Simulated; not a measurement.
**Single-point calculation of Pd7Pt12Au5 (part 2 of 2)**

The same run, continued: Pd7Pt12Au5 (disordered cell, 24 atoms in the cell); DFT PBE, scalar-relativistic, plane waves, PAW, no spin polarisation; cutoff 420 eV, 3×3×3 k-mesh, Fermi–Dirac smearing of 0.2292 eV. It belongs to a series of runs on one base structure; here: last frame at 2660 K on a finer mesh.

Geometry of the input (Å; fractional positions):
```
7.3796  -0.1787  0.0796
-0.1787  7.6045  -0.1422
0.0796  -0.1422  6.9926
Pt 0.4797  0.3801  0.6027
Pt 0.8925  0.3172  0.3599
Pt 0.0109  0.0952  0.0409
Pt 0.9740  0.8277  0.7408
Pt 0.3033  0.2979  0.9263
Pt 0.3805  0.6874  0.6313
Pt 0.7379  0.6275  0.5245
Pt 0.0159  0.4898  0.7041
Pt 0.2078  0.4837  0.3650
Pt 0.1646  0.1900  0.5629
Pt 0.5351  0.7454  0.2285
Pt 0.9533  0.4325  0.0440
Pd 0.6706  0.8708  0.8345
Pd 0.1247  0.8195  0.3948
Pd 0.2267  0.6192  0.0406
Pd 0.3135  0.8948  0.8571
Pd 0.8865  0.7920  0.1211
Pd 0.2887  0.1097  0.2104
Pd 0.7337  0.2275  0.8382
Au 0.6185  0.5508  0.9354
Au 0.7992  0.0048  0.4796
Au 0.5313  0.4069  0.2574
Au 0.4701  0.0381  0.5510
Au 0.6303  0.0907  0.1534
```

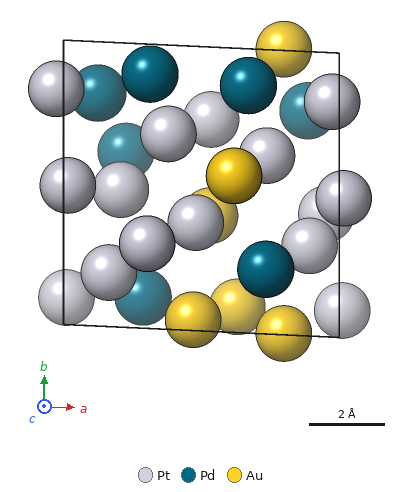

**Figure 1.** The input geometry (spheres-only view of the cell of the calculation, along the c axis).

Output, continued:
```
  k-point 1: bands = ["-85.5559", "-85.3370", "-85.2779", "-85.2373", "-85.2077", "-78.2887", "-78.2265", "-78.1847", "-78.1435", "-78.0848", ... 63 levels left out ..., "-31.9185", "-31.8265", "-30.2036", "-30.1855", "-30.1280", "-30.1037", "-30.0094", "-29.9937", "-29.9286", "-29.9173", "-29.9135", "-29.8755", "-29.8569", "-29.8371", "-29.7957", "-29.7815", "-29.7262", "-29.6329", "-29.6297", "-29.6166", "-29.6055", "-29.5184", "-29.4558", "11.4531", "12.5900", "13.1716", "13.2890", "13.4708", "13.5714",
      "13.6189", "13.7346", "13.7918", "13.9374", "13.9905", "14.0268", "14.1481", "14.2552", "14.2862", "14.3506", "14.4104", "14.4469", "14.4956", "14.5754", "14.6152", "14.6598", "14.6874", "14.7367", "14.8252", "14.8530", "14.9268", "14.9800", "15.0361", "15.1052", "15.2006", "15.2284", "15.2587", "15.3144", "15.3572", "15.4307", "15.4621", "15.5136", "15.5439", "15.5995", "15.6603", "15.7873", "15.8400", "15.9239", "15.9649", "16.0310",
      "16.0790", "16.1276", "16.1525", "16.1897", "16.2949", "16.3131", "16.3690", "16.4321", "16.4627", "16.5107", "16.6133", "16.6818", "16.7299", "16.7669", "16.7929", "16.8452", "16.8918", "16.9290", "16.9703", "17.0693", "17.1009", "17.1641", "17.1901", "17.2402", "17.3022", "17.3704", "17.4289", "17.4680", "17.5544", "17.5732", "17.6657", "17.7196", "17.7467", "17.8125", "17.8771", "17.9366", "17.9598", "18.0351", "18.1159", "18.1646",
      "18.1985", "18.2629", "18.3047", "18.3361", "18.3725", "18.4770", "18.4950", "18.5324", "18.5845", "18.6225", "18.7033", "18.7428", "18.8663", "18.8786", "18.9075", "18.9843", "18.9969", "19.0525", "19.1417", "19.2434", "19.2853", "19.3141", "19.3538", "19.4103", "19.4656", "19.4811", "19.5567", "19.5790", "19.6633", "19.7066", "19.7393", "19.7915", "19.8906", "19.9291", "19.9899", "20.0363", "20.0673", "20.0786", "20.1735", "20.2358",
      "20.3737", "20.4458", "20.5741", "20.6583", "21.1130", "21.4164", "21.6287", "21.7549", "22.2945", "22.4580", "22.7083", "23.2116", "23.3111", "23.6049", "24.1959", "24.5682", "25.1747", "25.7319", "26.3018", "26.6174", "27.0377", "27.2836", "27.3329", "27.5819", "27.7732", "27.9333", "28.2314", "28.3317", "28.4733", "28.7075", "28.9012", "29.0854", "29.3822", "29.6303", "29.7054", "29.8591", "30.1806", "30.3397", "30.3948", "30.5823",
      "30.7998", "30.8661", "31.0073", "31.1942", "31.3509", "31.5021", "31.7049", "31.9194", "32.0593", "32.2832", "32.4561"]
  k-point 2: bands = ["-85.5559", "-85.3370", "-85.2779", "-85.2373", "-85.2077", "-78.2888", "-78.2265", "-78.1847", "-78.1434", "-78.0845", ... 63 levels left out ..., "-31.9183", "-31.8265", "-30.2028", "-30.1860", "-30.1284", "-30.1035", "-30.0092", "-29.9938", "-29.9287", "-29.9174", "-29.9129", "-29.8751", "-29.8571", "-29.8376", "-29.7956", "-29.7819", "-29.7264", "-29.6329", "-29.6297", "-29.6160", "-29.6058", "-29.5186", "-29.4558", "11.3767", "12.5089", "13.1302", "13.3564", "13.4667", "13.5404",
      "13.6336", "13.8129", "13.8625", "13.9835", "14.0491", "14.1200", "14.2133", "14.2455", "14.3033", "14.3871", "14.4109", "14.5162", "14.5496", "14.5749", "14.6171", "14.7419", "14.7519", "14.8248", "14.8656", "14.9466", "14.9909", "15.0287", "15.0671", "15.1309", "15.1575", "15.2054", "15.2550", "15.2933", "15.3364", "15.4083", "15.4428", "15.4908", "15.5732", "15.6330", "15.6672", "15.7839", "15.8136", "15.8371", "15.8980", "15.9391",
      "15.9812", "16.0096", "16.0543", "16.0876", "16.1397", "16.2445", "16.3051", "16.3532", "16.4117", "16.4903", "16.5338", "16.5955", "16.6427", "16.7019", "16.7358", "16.8122", "16.8709", "16.8811", "16.9777", "16.9993", "17.0892", "17.1084", "17.1787", "17.2052", "17.3247", "17.3478", "17.4031", "17.4287", "17.5069", "17.5360", "17.6390", "17.6955", "17.7336", "17.8163", "17.8456", "17.8789", "17.9422", "17.9754", "18.0865", "18.1516",
      "18.1906", "18.2471", "18.3300", "18.3896", "18.4558", "18.5487", "18.6112", "18.6277", "18.6559", "18.7328", "18.7649", "18.8008", "18.8746", "18.9434", "18.9884", "19.0472", "19.1023", "19.1698", "19.2060", "19.2506", "19.3015", "19.3302", "19.3840", "19.4299", "19.4681", "19.5458", "19.5799", "19.6182", "19.6496", "19.6921", "19.7434", "19.7839", "19.8354", "19.9429", "19.9887", "20.0255", "20.0784", "20.2114", "20.2771", "20.3150",
      "20.4269", "20.5511", "20.6852", "20.8640", "21.0619", "21.4622", "21.8790", "22.1786", "22.3730", "22.6369", "22.8522", "23.0179", "23.2539", "23.5822", "23.8019", "23.9376", "24.2421", "24.8633", "25.4893", "26.3530", "26.6332", "26.9544", "27.1395", "27.4411", "27.6762", "27.8073", "28.1389", "28.3590", "28.5701", "29.0682", "29.3375", "29.4995", "29.7939", "29.9951", "30.2432", "30.3062", "30.4058", "30.6501", "30.7462", "30.8489",
      "31.1692", "31.3332", "31.4512", "31.5907", "31.7041", "31.8939", "32.1833", "32.3571", "32.4442", "32.5891", "32.8347"]
  k-point 13: bands = ["-85.5559", "-85.3370", "-85.2779", "-85.2373", "-85.2077", "-78.2887", "-78.2265", "-78.1847", "-78.1435", "-78.0849", ... 63 levels left out ..., "-31.9184", "-31.8265", "-30.2036", "-30.1840", "-30.1223", "-30.1030", "-30.0093", "-29.9943", "-29.9322", "-29.9179", "-29.9096", "-29.8801", "-29.8581", "-29.8380", "-29.7955", "-29.7812", "-29.7265", "-29.6330", "-29.6297", "-29.6166", "-29.6058", "-29.5184", "-29.4558", "12.0336", "12.8008", "12.9895", "13.0643", "13.4078", "13.5509",
      "13.6065", "13.7240", "13.7684", "13.8470", "13.9372", "14.0269", "14.1046", "14.1928", "14.2444", "14.3007", "14.3460", "14.4190", "14.4932", "14.5504", "14.5862", "14.6423", "14.6968", "14.8013", "14.8463", "14.8969", "14.9645", "15.0314", "15.0567", "15.1150", "15.1657", "15.2146", "15.2464", "15.3009", "15.3714", "15.4018", "15.4463", "15.5031", "15.5580", "15.6281", "15.6647", "15.7129", "15.7679", "15.8062", "15.8649", "15.9137",
      "15.9851", "16.0132", "16.0760", "16.1359", "16.2244", "16.2724", "16.3229", "16.3437", "16.4412", "16.4794", "16.5332", "16.5762", "16.6163", "16.6954", "16.7249", "16.8301", "16.9255", "16.9472", "16.9914", "17.0656", "17.1063", "17.1533", "17.2302", "17.2712", "17.3073", "17.3476", "17.3853", "17.5201", "17.5735", "17.6429", "17.6717", "17.7398", "17.8156", "17.8682", "17.9049", "17.9475", "17.9794", "18.0185", "18.0874", "18.1722",
      "18.2133", "18.3108", "18.3449", "18.3893", "18.4133", "18.4799", "18.5296", "18.6162", "18.6487", "18.6844", "18.7487", "18.7832", "18.8490", "18.8798", "18.9491", "18.9953", "19.0065", "19.0693", "19.0974", "19.1759", "19.2356", "19.2517", "19.3395", "19.3539", "19.4305", "19.4423", "19.5095", "19.5586", "19.6120", "19.6507", "19.6902", "19.7573", "19.8155", "19.8728", "19.8907", "19.9863", "20.0315", "20.1244", "20.1999", "20.2658",
      "20.3179", "20.4702", "21.3599", "21.5762", "21.6869", "21.9152", "22.1882", "22.2899", "22.4757", "22.7549", "23.2185", "23.3655", "23.6814", "23.9012", "24.2954", "24.6853", "25.3414", "25.4756", "25.7181", "25.9281", "26.0085", "26.1989", "26.3723", "26.6318", "26.8023", "27.0927", "27.3179", "27.4556", "27.8727", "28.2292", "28.5953", "28.9614", "29.2179", "29.5014", "29.6598", "29.9784", "30.1976", "30.4676", "30.6200", "30.8637",
      "31.1633", "31.4519", "31.6116", "31.6691", "31.8260", "32.0192", "32.2445", "32.4586", "32.6787", "32.8720", "33.1252"]
--- Löwdin populations: 24 sites ---
  site symbol       q [e]
     0     Pt     17.9974
     1     Pt     17.9769
     2     Pt     18.2293
     3     Pt     18.1766
     4     Pt     18.1535
     5     Pt     18.1143
     6     Pt     18.0360
     7     Pt     17.9757
     8     Pt     18.0837
     9     Pt     18.0828
    10     Pt     18.2309
    11     Pt     18.0528
    12     Pd     17.3034
    13     Pd     17.2921
    14     Pd     17.2312
    15     Pd     17.2357
    16     Pd     17.2723
    17     Pd     17.2533
    18     Pd     17.3189
    19     Au     18.8296
    20     Au     18.8611
    21     Au     18.6897
    22     Au     18.8721
    23     Au     18.9382
  spilling = 0.010967 (of n_electrons = 437.000000)
```

File populations.tsv:
```
# site	symbol	l	j	q
# orbitals = lowdin
# n_electrons = 437.000000
# spilling = 0.010967
0	Pt	0_5S	-	1.984492
0	Pt	0_6S	-	1.052785
0	Pt	1_5P	-	5.996994
0	Pt	2_5D	-	8.963089
1	Pt	0_5S	-	1.986043
1	Pt	0_6S	-	1.027542
1	Pt	1_5P	-	5.996235
1	Pt	2_5D	-	8.967086
2	Pt	0_5S	-	1.991275
2	Pt	0_6S	-	1.239337
2	Pt	1_5P	-	5.997926
2	Pt	2_5D	-	9.000755
3	Pt	0_5S	-	1.989617
3	Pt	0_6S	-	1.199636
3	Pt	1_5P	-	5.997610
3	Pt	2_5D	-	8.989741
4	Pt	0_5S	-	1.990909
4	Pt	0_6S	-	1.124438
4	Pt	1_5P	-	5.998027
4	Pt	2_5D	-	9.040133
5	Pt	0_5S	-	1.988384
5	Pt	0_6S	-	1.168911
5	Pt	1_5P	-	5.997295
5	Pt	2_5D	-	8.959740
6	Pt	0_5S	-	1.989113
6	Pt	0_6S	-	1.033499
6	Pt	1_5P	-	5.997829
6	Pt	2_5D	-	9.015543
7	Pt	0_5S	-	1.986462
7	Pt	0_6S	-	1.060151
7	Pt	1_5P	-	5.996663
7	Pt	2_5D	-	8.932387
8	Pt	0_5S	-	1.987300
8	Pt	0_6S	-	1.114261
8	Pt	1_5P	-	5.997401
8	Pt	2_5D	-	8.984779
9	Pt	0_5S	-	1.989329
9	Pt	0_6S	-	1.077415
9	Pt	1_5P	-	5.997475
9	Pt	2_5D	-	9.018580
10	Pt	0_5S	-	1.991080
10	Pt	0_6S	-	1.120399
10	Pt	1_5P	-	5.997737
10	Pt	2_5D	-	9.121723
11	Pt	0_5S	-	1.985078
11	Pt	0_6S	-	1.156238
11	Pt	1_5P	-	5.996861
11	Pt	2_5D	-	8.914589
12	Pd	0_4S	-	1.996992
12	Pd	1_4P	-	5.997111
12	Pd	2_4D	-	9.309338
13	Pd	0_4S	-	1.998008
13	Pd	1_4P	-	5.997960
13	Pd	2_4D	-	9.296087
14	Pd	0_4S	-	1.997047
14	Pd	1_4P	-	5.997018
14	Pd	2_4D	-	9.237167
15	Pd	0_4S	-	1.996499
15	Pd	1_4P	-	5.996335
15	Pd	2_4D	-	9.242858
16	Pd	0_4S	-	1.997490
16	Pd	1_4P	-	5.997396
16	Pd	2_4D	-	9.277399
17	Pd	0_4S	-	1.996974
17	Pd	1_4P	-	5.996643
17	Pd	2_4D	-	9.259690
18	Pd	0_4S	-	1.997971
18	Pd	1_4P	-	5.997806
18	Pd	2_4D	-	9.323149
19	Au	0_5S	-	1.992682
19	Au	0_6S	-	1.165451
19	Au	1_5P	-	5.997624
19	Au	2_5D	-	9.673800
20	Au	0_5S	-	1.992968
20	Au	0_6S	-	1.181750
20	Au	1_5P	-	5.997443
20	Au	2_5D	-	9.688913
21	Au	0_5S	-	1.989891
21	Au	0_6S	-	1.093424
21	Au	1_5P	-	5.996721
21	Au	2_5D	-	9.609706
22	Au	0_5S	-	1.992418
22	Au	0_6S	-	1.219115
22	Au	1_5P	-	5.997306
22	Au	2_5D	-	9.663284
23	Au	0_5S	-	1.994044
23	Au	0_6S	-	1.256718
23	Au	1_5P	-	5.997968
23	Au	2_5D	-	9.689468
```

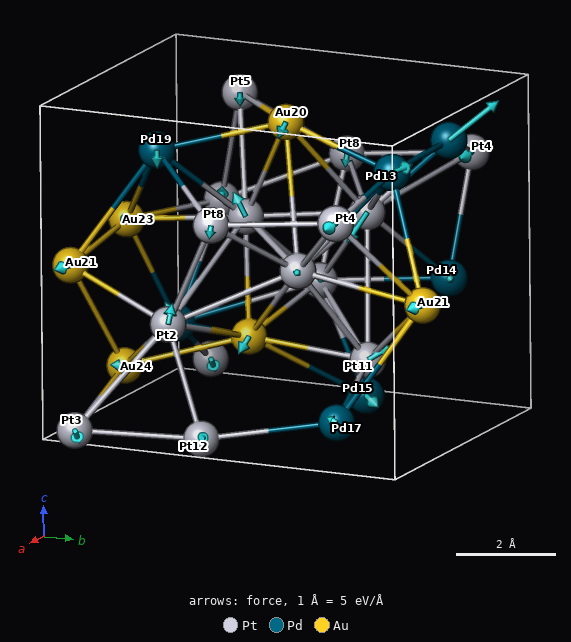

**Figure 2.** Forces on the atoms as teal arrows (ball-and-stick view of the cell of the calculation, seen slightly off an axis; atoms are numbered from 1 in the order of the input). The largest act on Pd16 (6.64 eV/Å); Pt6 (3.97 eV/Å); Pt4 (3.44 eV/Å); Pd13 (3.10 eV/Å), among others. The geometry is not a stationary point of this energy.

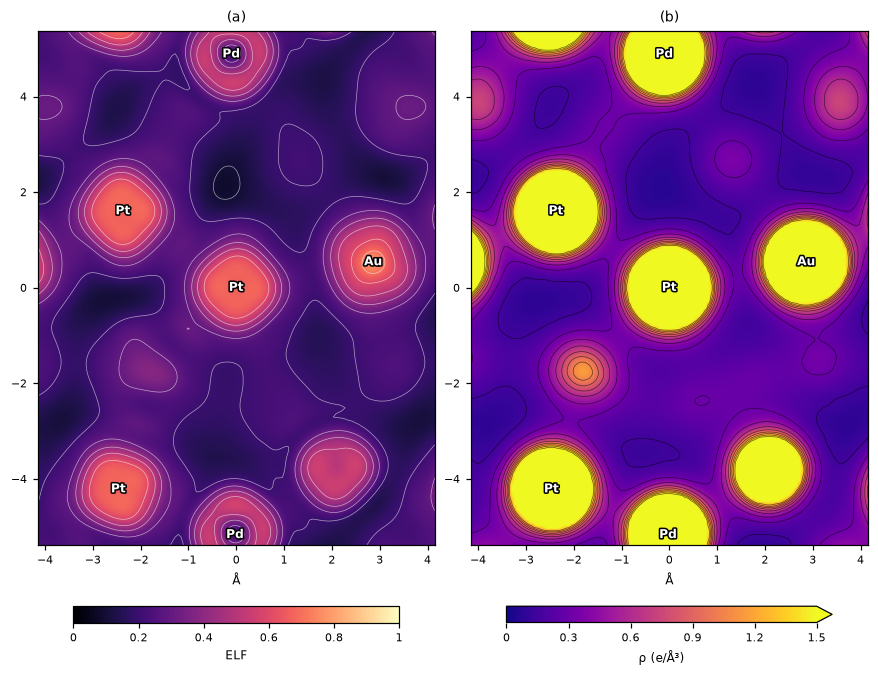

**Figure 3.** (a) ELF; (b) valence pseudo-density on the (101) plane of the calculation cell. Atoms in the plane: Pt, Pd and Au. Away from the nuclei the density in this plane falls to 0.07 e/Å³ at its lowest. The strong features right at Pt, Pd and Au lie inside the PAW spheres (semicore, d or f shells) and say nothing about bonding. The plotted fields are those of the smooth pseudo-waves, so they aren't physical inside the PAW spheres.

Results in brief:

| quantity | value |
| --- | --- |
| outcome | converged |
| electrons treated | 437 |
| free energy | −264824.9995 eV |
| Fermi energy | 20.169 eV |
| gap on the k-point mesh | none (metallic) |
| pressure | 16.10 GPa |
| largest force (length of the vector) | 6.640 eV/Å |
| wall time | 2.9 min (CPU time 5.7 min) |
| peak memory | 2 GiB |

Spin–orbit coupling is left out, which matters for Au and Pt.

Hardware used: 2 threads of Arm Neoverse V1. The host was shared with other jobs. The program was a development build.
